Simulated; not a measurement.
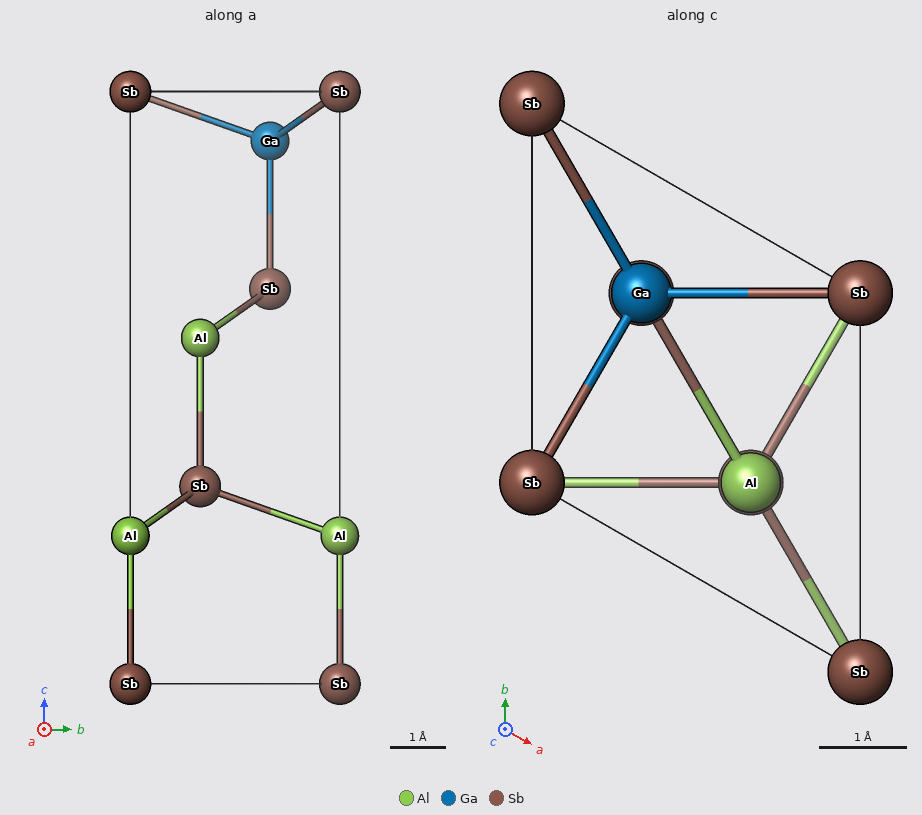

Structure drawing (ball-and-stick), viewed along the a axis and along the c axis. Thin lines show the conventional unit cell, with boundary atoms drawn in all their periodic places.

Al2GaSb3, space group P3m1 (No. 156), a = 4.40 Å, b = 4.40 Å, c = 10.77 Å, α = 90.00°, β = 90.00°, γ = 120.00°.

Level of theory and settings: unnamed code, DFT PBE, spin-orbit coupling, plane waves, PAW, a 420 eV plane-wave basis, k-points on a 12×12×4 grid, Gaussian smearing of 0.02 eV, no moments seeded, so the run stays non-magnetic, spinor wavefunctions.

Does it come out as a metal, or with a gap?

A semiconductor at this level, with a gap of 0.19 eV, direct.

Provenance: a structure type filled with these elements by a generator (whether the compound takes this form wasn't checked). Earlier steps of the study, as a rule a relaxation of our own, may have changed the cell and positions, so they can lie some per cent off the listed ones. A calculation with the program used it as input.

Run time: the run behind this (6 atoms in its input, 3 SCF iterations) took 2.8 min of wall time on 4 threads of Arm Neoverse V2, with a peak memory of 2.2 GiB. The host was shared with other jobs. The program was a development build.
